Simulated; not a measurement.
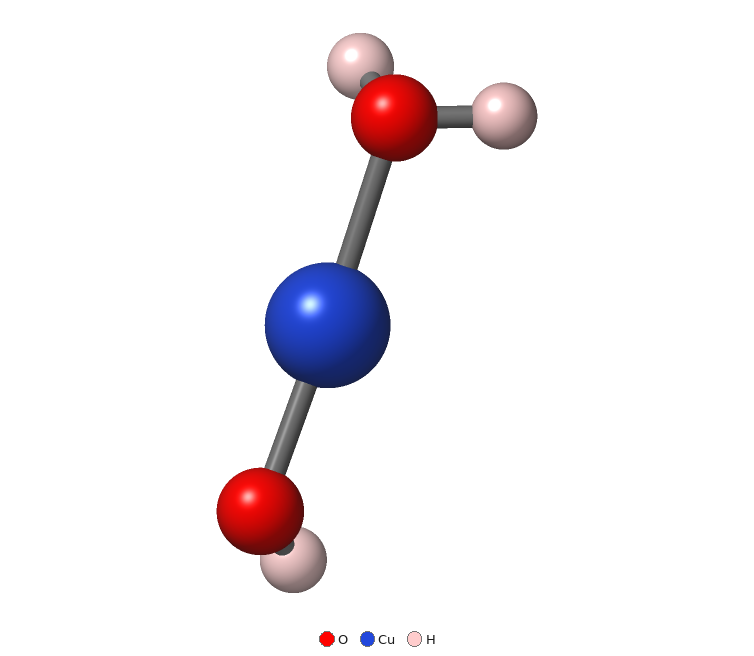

Figure made from data computed with an electronic-structure code.

Ball-and-stick drawing of a structure.

The species is neutral and a spin singlet.

**Count the atoms of each element.**

CuH3O2, 6 atoms: 1 copper, 3 hydrogen and 2 oxygen.

**Give a SMILES string for it.**

[OH][Cu-][OH2+]

**How many bonds of each kind are drawn?**

3 O–H, 2 Cu–O.

The run behind this (6 atoms in its input) took 12 s (wall time) on 4 threads (processor not recorded). The program was a development build.
